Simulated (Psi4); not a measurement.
Excited-state calculation of BF

- system: BF (13768-60-0), SMILES [B]F
- method: TDDFT (PBE0)/6-311G**, RKS (Psi4 1.11)

The geometry was optimised with PBE0/6-311G**.

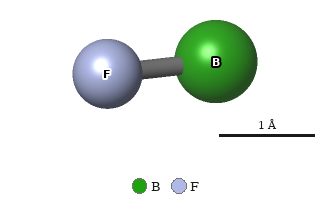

Fig. 1: The input geometry (ball-and-stick view, seen at a tilt). Bond lengths as drawn: B–F 1.27 Å.

### The input (calc.py)
```python
import psi4

psi4.set_memory(1600000000)
psi4.set_num_threads(1)
psi4.set_output_file('bf.out', False)

mol = psi4.geometry("""
B      0.000000     0.000000    -0.011050
F      0.000000     0.000000     1.254725
""")

psi4.set_options({
    'basis': '6-311G**',
    'reference': 'rks',
    'save_jk': True,
})

from psi4.driver.procrouting.response.scf_response import tdscf_excitations
e, wfn = psi4.energy('pbe0', molecule=mol, return_wfn=True)
states = tdscf_excitations(wfn, states=4, tda=False)
for k, s in enumerate(states, 1):
    print(f"root {k}: {s['EXCITATION ENERGY'] * 27.211386:.4f} eV  f = {s['OSCILLATOR STRENGTH (LEN)']:.4f}  {s['SYMMETRY']}")
print(f'pbe0 energy: {e:.10f} Eh')
```

Run on 1 thread of Intel Xeon (Granite Rapids), 12 GiB of memory available, shared host.

Run as:
```bash
python calc.py
```

### The program's output
```
Psi4 1.11 release

   => Loading Basis Set <=

    Name: 6-311G**
    Role: ORBITAL
    Keyword: BASIS

         ---------------------------------------------------------
                                   SCF
                              RKS Reference
                        1 Threads,   1525 MiB Core
         ---------------------------------------------------------

  ==> Geometry <==

    Molecular point group: c2v
    Full point group: C_inf_v

    Geometry (in Angstrom), charge = 0, multiplicity = 1:

       Center              X                  Y                   Z               Mass
    ------------   -----------------  -----------------  -----------------  -----------------
         B            0.000000000000     0.000000000000    -0.801384209164    11.009305360000
         F            0.000000000000     0.000000000000     0.464390790836    18.998403162730

  Running in c2v symmetry.

  Rotational constants: A = ************  B =      1.50952  C =      1.50952 [cm^-1]
  Rotational constants: A = ************  B =  45254.31413  C =  45254.31413 [MHz]
  Nuclear repulsion =   18.812960028559580

  Charge       = 0
  Multiplicity = 1
  Electrons    = 14
  Nalpha       = 7
  Nbeta        = 7

  ==> Algorithm <==

  SCF Algorithm Type is DF.
  DIIS enabled.
  MOM disabled.
  Fractional occupation disabled.
  Guess Type is SAD.
  Energy threshold   = 1.00e-06
  Density threshold  = 1.00e-06
  Integral threshold = 1.00e-12

  ==> Primary Basis <==

  Basis Set: 6-311G**
    Blend: 6-311G**
    Number of shells: 16
    Number of basis functions: 36
    Number of Cartesian functions: 38
    Spherical Harmonics?: true
    Max angular momentum: 2

  ==> DFT Potential <==

   => LibXC <=

    Version 7.1.2

   => Composite Functional: PBE0 <=

    PBE0 Hyb-GGA Exchange-Correlation Functional

    Deriv               =              1
    GGA                 =           TRUE
    Meta                =          FALSE

    Exchange Hybrid     =           TRUE
    MP2 Hybrid          =          FALSE

   => Exchange Functionals <=

    0.7500   Perdew, Burke & Ernzerhof

   => Exact (HF) Exchange <=

    0.2500               HF

   => Correlation Functionals <=

    1.0000   Perdew, Burke & Ernzerhof

   => LibXC Density Thresholds  <==

    XC_HYB_GGA_XC_PBEH:  1.00E-15

   => Molecular Quadrature <=

    Radial Scheme          =       TREUTLER
    Pruning Scheme         =           NONE
    Nuclear Scheme         =       TREUTLER

    Blocking Scheme        =         OCTREE
    BS radius alpha        =              1
    Pruning alpha          =              1
    Radial Points          =             75
    Spherical Points       =            302
    Total Points           =          43506
    Total Blocks           =            394
    Max Points             =            256
    Max Functions          =             36
    Weights Tolerance      =       1.00E-15

   => Loading Basis Set <=

    Name: (6-311G** AUX)
    Role: JKFIT
    Keyword: DF_BASIS_SCF

  ==> Integral Setup <==

  DFHelper Memory: AOs need 0.002 GiB; user supplied 1.076 GiB.
  SCF_SUBTYPE=INCORE selected. In-core MEM_DF algorithm will be used.
  Using in-core AOs.

  ==> MemDFJK: Density-Fitted J/K Matrices <==

    J tasked:                   Yes
    K tasked:                   Yes
    wK tasked:                   No
    Memory [MiB]:              1101
    Algorithm:                 Core
    Schwarz Cutoff:           1E-12
    Mask sparsity (%):       0.0000
    Fitting Condition:        1E-10

   => Auxiliary Basis Set <=

  Basis Set: (6-311G** AUX)
    Blend: CC-PVTZ-JKFIT
    Number of shells: 50
    Number of basis functions: 158
    Number of Cartesian functions: 192
    Spherical Harmonics?: true
    Max angular momentum: 4

  Cached 100.0% of DFT collocation blocks in 0.042 [GiB].

  Minimum eigenvalue in the overlap matrix is 1.6647615072E-02.
  Reciprocal condition number of the overlap matrix is 4.7692370000E-03.
    Using symmetric orthogonalization.

  ==> Pre-Iterations <==

  SCF Guess: Superposition of Atomic Densities via on-the-fly atomic UHF (no occupation information).

   -------------------------
    Irrep   Nso     Nmo
   -------------------------
     A1        18      18
     A2         2       2
     B1         8       8
     B2         8       8
   -------------------------
    Total      36      36
   -------------------------

  ==> Iterations <==

                           Total Energy        Delta E     RMS |[F,P]|

   @DF-RKS iter SAD:  -124.10958925019469   -1.24110e+02   0.00000e+00
   @DF-RKS iter   1:  -124.53526460432911   -4.25675e-01   1.28388e-02 DIIS/ADIIS
   @DF-RKS iter   2:  -124.51915076262539    1.61138e-02   1.73864e-02 DIIS/ADIIS
   @DF-RKS iter   3:  -124.55639913007572   -3.72484e-02   1.83570e-03 DIIS/ADIIS
   @DF-RKS iter   4:  -124.55711421494138   -7.15085e-04   1.63283e-04 DIIS/ADIIS
   @DF-RKS iter   5:  -124.55711763037708   -3.41544e-06   2.66954e-05 DIIS
   @DF-RKS iter   6:  -124.55711774328449   -1.12907e-07   1.24959e-06 DIIS
   @DF-RKS iter   7:  -124.55711774355152   -2.67022e-10   2.88602e-07 DIIS
  Energy and wave function converged.

  ==> Post-Iterations <==

   Electrons on quadrature grid:
      Ntotal   =   13.9999971837 ; deviation = -2.816e-06

    Orbital Energies [Eh]
    ---------------------

    Doubly Occupied:

       1A1   -24.849545     2A1    -6.889506     3A1    -1.331122
       4A1    -0.638996     1B1    -0.544669     1B2    -0.544669
       5A1    -0.292334

    Virtual:

       2B2    -0.032690     2B1    -0.032690     6A1     0.123509
       3B1     0.287816     3B2     0.287816     7A1     0.306909
       8A1     0.504153     9A1     0.811209     1A2     0.811209
      10A1     0.840041     4B2     0.908617     4B1     0.908617
       5B2     1.055034     5B1     1.055034    11A1     1.359230
      12A1     1.533155     6B1     1.714119     6B2     1.714119
      13A1     1.942007    14A1     3.726299     2A2     3.726316
       7B1     3.951562     7B2     3.951562    15A1     4.296069
       8B1     6.027613     8B2     6.027613    16A1     6.246250
      17A1    14.354241    18A1    66.755779

    Final Occupation by Irrep:
             A1    A2    B1    B2
    DOCC [     5,    0,    1,    1 ]
    NA   [     5,    0,    1,    1 ]
    NB   [     5,    0,    1,    1 ]

  @DF-RKS Final Energy:  -124.55711774355152

   => Energetics <=

    Nuclear Repulsion Energy =             18.8129600285595799
    One-Electron Energy =                -208.8195243472255243
    Two-Electron Energy =                  76.2934065041919780
    DFT Exchange-Correlation Energy =     -10.8439599290775579
    Empirical Dispersion Energy =           0.0000000000000000
    VV10 Nonlocal Energy =                  0.0000000000000000
    Total Energy =                       -124.5571177435515153

Computation Completed

Properties will be evaluated at   0.000000,   0.000000,   0.000000 [a0]

Properties computed using the SCF density matrix

 Multipole Moments:

 ------------------------------------------------------------------------------------
     Multipole            Electronic (a.u.)      Nuclear  (a.u.)        Total (a.u.)
 ------------------------------------------------------------------------------------

 L = 1.  Multiply by 2.5417464519 to convert [e a0] to [Debye]
 Dipole X            :          0.0000000            0.0000000            0.0000000
 Dipole Y            :          0.0000000            0.0000000            0.0000000
 Dipole Z            :          0.0812095            0.3261593            0.4073688
 Magnitude           :                                                    0.4073688

 ------------------------------------------------------------------------------------

	total time  =          1 seconds =       0.02 minutes

******************************************************************************************
**********                               WARNING                                **********
**********       The names of excited state variables changed between 1.5       **********
**********     and 1.6. For a quick solution, remove the symmetry specifier     **********
**********   from the variable name. For full details, see 'Notes on Psivars'   **********
**********                        in the documentation.                         **********
******************************************************************************************

         ---------------------------------------------------------
                         TDSCF excitation energies
         ---------------------------------------------------------

  ==> Options <==

     Residual threshold  : 1.0000e-04
     Initial guess       : denominators
     Reference           : RHF
     Solver type         : RPA (Hamiltonian)

  ==> Requested Excitations <==

      1 singlet states with A1 symmetry
      1 singlet states with A2 symmetry
      1 singlet states with B1 symmetry
      1 singlet states with B2 symmetry

  ==> Seeking the lowest 1 singlet states with A1 symmetry

                        Generalized Hamiltonian Solver

  ==> Options <==

    Max number of iterations        = 60
    Eigenvector tolerance           = 1.0000e-04
    Max number of expansion vectors = 200

  => Iterations <=
                              Max[D[value]]     Max[|R|]   # vectors
  HamiltonianSolver iter   1:   3.76536e-01  1.29305e-01      4
  HamiltonianSolver iter   2:   2.86851e-03  2.20144e-02      6
  HamiltonianSolver iter   3:   5.36431e-05  5.12504e-03      8
  HamiltonianSolver iter   4:   1.48273e-06  1.73190e-03     10
  HamiltonianSolver iter   5:   1.16290e-07  3.83911e-04     12
  HamiltonianSolver iter   6:   4.76499e-09  5.55702e-05     14      Converged

  ==> Seeking the lowest 1 singlet states with A2 symmetry

                        Generalized Hamiltonian Solver

  ==> Options <==

    Max number of iterations        = 60
    Eigenvector tolerance           = 1.0000e-04
    Max number of expansion vectors = 200

  => Iterations <=
                              Max[D[value]]     Max[|R|]   # vectors
  HamiltonianSolver iter   1:   4.22070e-01  5.89689e-02      4
  HamiltonianSolver iter   2:   9.56593e-04  4.85103e-03      6
  HamiltonianSolver iter   3:   1.04761e-06  8.85746e-05      8      Converged

  ==> Seeking the lowest 1 singlet states with B1 symmetry

                        Generalized Hamiltonian Solver

  ==> Options <==

    Max number of iterations        = 60
    Eigenvector tolerance           = 1.0000e-04
    Max number of expansion vectors = 200

  => Iterations <=
                              Max[D[value]]     Max[|R|]   # vectors
  HamiltonianSolver iter   1:   2.38357e-01  1.79570e-01      4
  HamiltonianSolver iter   2:   6.37653e-03  2.60851e-02      6
  HamiltonianSolver iter   3:   4.82522e-05  3.39558e-03      8
  HamiltonianSolver iter   4:   6.72249e-07  2.98825e-04     10
  HamiltonianSolver iter   5:   3.29699e-09  2.70887e-05     12      Converged

  ==> Seeking the lowest 1 singlet states with B2 symmetry

                        Generalized Hamiltonian Solver

  ==> Options <==

    Max number of iterations        = 60
    Eigenvector tolerance           = 1.0000e-04
    Max number of expansion vectors = 200

  => Iterations <=
                              Max[D[value]]     Max[|R|]   # vectors
  HamiltonianSolver iter   1:   2.38357e-01  1.79570e-01      4
  HamiltonianSolver iter   2:   6.37653e-03  2.60851e-02      6
  HamiltonianSolver iter   3:   4.82522e-05  3.39558e-03      8
  HamiltonianSolver iter   4:   6.72249e-07  2.98825e-04     10
  HamiltonianSolver iter   5:   3.29699e-09  2.70887e-05     12      Converged

******************************************************************************************
**********                               WARNING                                **********
**********  Length-gauge rotatory strengths are **NOT** gauge-origin invariant  **********
******************************************************************************************

                                    Excitation Energy         Total Energy        Oscillator Strength             Rotatory Strength
     #   Sym: GS->ES (Trans)        au              eV              au          au (length)    au (velocity)    au (length)    au (velocity)
    ---- -------------------- --------------- --------------- --------------- --------------- --------------- --------------- ---------------
     1      A1->B2 (1 B2)      0.23193         6.31119        -124.32519       0.2238          0.2361          0.0000         -0.0000
     2      A1->B1 (1 B1)      0.23193         6.31119        -124.32519       0.2238          0.2361          0.0000         -0.0000
     3      A1->A1 (1 A1)      0.37361         10.16650       -124.18351       0.3128          0.3199          0.0000         -0.0000
     4      A1->A2 (1 A2)      0.42111         11.45904       -124.13601       0.0000          0.0000          0.0000         -0.0000

Contributing excitations and de-excitations
Only contributions with abs(coeff) > 1.00e-01 will be printed:

Excited State    1 (1 B2):   0.23193 au   196.45 nm f = 0.2238
  Sums of squares: Xssq =  1.023014e+00; Yssq =  2.301354e-02; Xssq - Yssq =  1.000000e+00
      5a1  ->   2b2     1.006740 (101.353%)
      5a1  <-   2b2    -0.140115 ( 1.963%)

Excited State    2 (1 B1):   0.23193 au   196.45 nm f = 0.2238
  Sums of squares: Xssq =  1.023014e+00; Yssq =  2.301354e-02; Xssq - Yssq =  1.000000e+00
      5a1  ->   2b1     1.006740 (101.353%)
      5a1  <-   2b1    -0.140115 ( 1.963%)

Excited State    3 (1 A1):   0.37361 au   121.95 nm f = 0.3128
  Sums of squares: Xssq =  1.002096e+00; Yssq =  2.096459e-03; Xssq - Yssq =  1.000000e+00
      5a1  ->   6a1     0.985146 (97.051%)
      1b1  ->   2b1     0.114736 ( 1.316%)
      1b2  ->   2b2     0.114736 ( 1.316%)

Excited State    4 (1 A2):   0.42111 au   108.20 nm f = 0.0000
  Sums of squares: Xssq =  1.000290e+00; Yssq =  2.904237e-04; Xssq - Yssq =  1.000000e+00
      1b1  ->   2b2    -0.705942 (49.835%)
      1b2  ->   2b1     0.705942 (49.835%)

******************************************************************************************
**********                               WARNING                                **********
**********       The names of excited state variables changed between 1.5       **********
**********     and 1.6. For a quick solution, remove the symmetry specifier     **********
**********   from the variable name. For full details, see 'Notes on Psivars'   **********
**********                        in the documentation.                         **********
******************************************************************************************
```

### Standard output
```
root 1: 6.3112 eV  f = 0.2238  B2
root 2: 6.3112 eV  f = 0.2238  B1
root 3: 10.1665 eV  f = 0.3128  A1
root 4: 11.4590 eV  f = 0.0000  A2
pbe0 energy: -124.5571177436 Eh
```

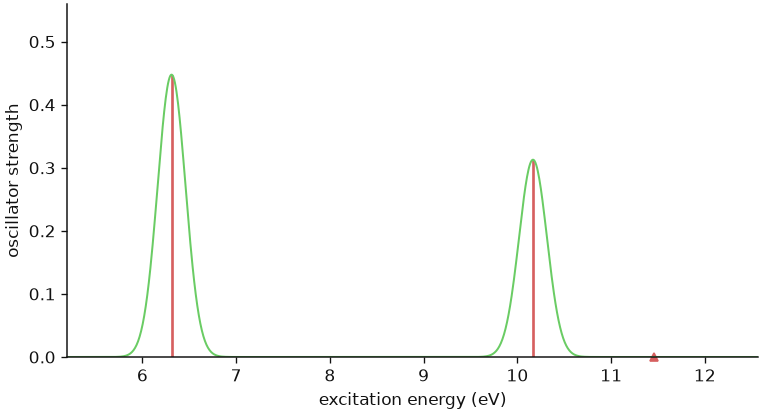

Fig. 2: Computed excitations as sticks (degenerate states added up, dark ones marked on the axis), with a Gaussian envelope of 0.35 eV full width at half maximum, scaled to the tallest. Of the 4 states the lowest lies at 6.31 eV (f = 0.224); the strongest line is at 6.31 eV, or 196 nm (f = 0.448, summed over 2 states that lie within 0.004 eV).

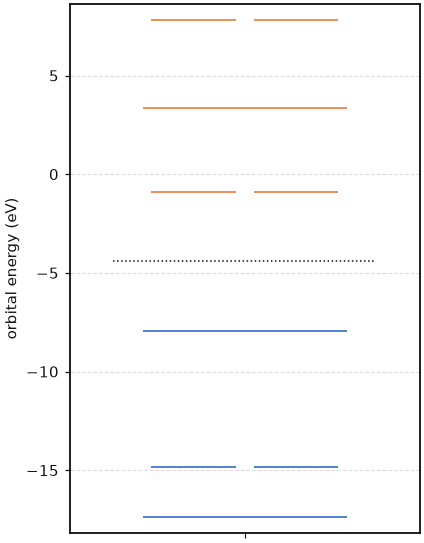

Fig. 3: Orbital energies near the frontier; the dotted line parts filled from empty levels, and levels within 0.02 eV of each other stand side by side. Highest filled −7.95 eV, lowest empty −0.89 eV, 7.06 eV apart.

### Results in brief

- outcome: converged
- total energy: −124.557118 hartree
- basis functions: 36
- HOMO: −7.95 eV
- LUMO: −0.89 eV
- dipole moment: 1.04 D
- lowest excitation: 6.31 eV
- wall time: 3.3 s
- peak memory: 0.24 GiB
